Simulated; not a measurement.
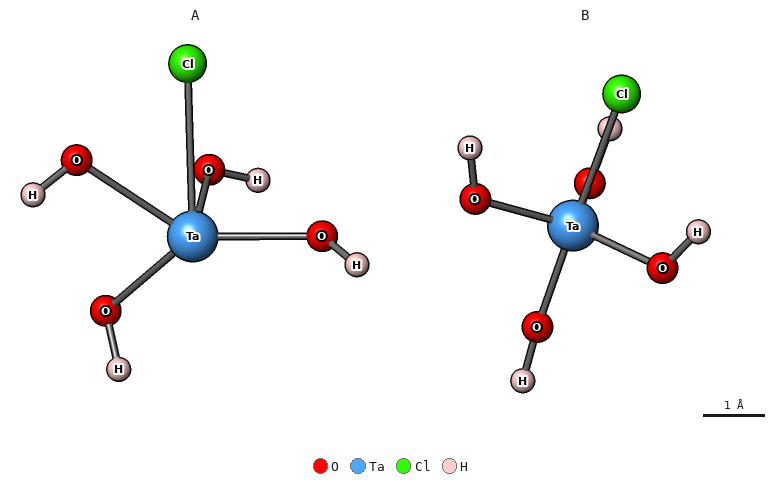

Two geometries of TaH4O4Cl (coarse preliminary run), drawn at one scale. One is the start of a relaxation, the other its converged end. Style: ball-and-stick. Shown at a tilt.

The calculation used RKS PBE-D4/def2-SVP. Settings: force threshold 0.03 eV/Å; at most 200 steps.

Q: Which geometry has the lower energy?

A: Structure B is the relaxed one. The start comes from a force field. After 37 accepted moves (44 points after the start) the energy has fallen by 219.3 kcal/mol. The largest force component goes from 9.1 to 0.0091 eV/Å. The line search rejected the trial steps at points 12, 20, 24, 25, 31, 37, 41 of the run, counted from 0. An H atom moves most after the best rigid fit: 1.10 Å. Largest moves by element: H 1.10 Å, O 1.01 Å, Cl 0.89 Å, Ta 0.54 Å. Among the contacts that change: O–Ta 2.443 → 1.879 Å, O–Ta 2.383 → 1.920 Å, Cl–Ta 2.887 → 2.461 Å, O–Ta 2.293 → 1.920 Å. Bond angles that change, for instance: Ta–O–H 98.5° → 175.8°, O–Ta–Cl 122.8° → 179.0°, O–Ta–O 131.8° → 94.2°.

Run time: a run of the calculation behind this (10 atoms in its input) took 86 s of wall time on 4 threads of Arm Neoverse V2. Launch command: `dft run in.yaml --threads 4 --pin off --events-out ev --progress --plain --max-ram 11315MiB`. The host was shared with other jobs. The program was a development build.
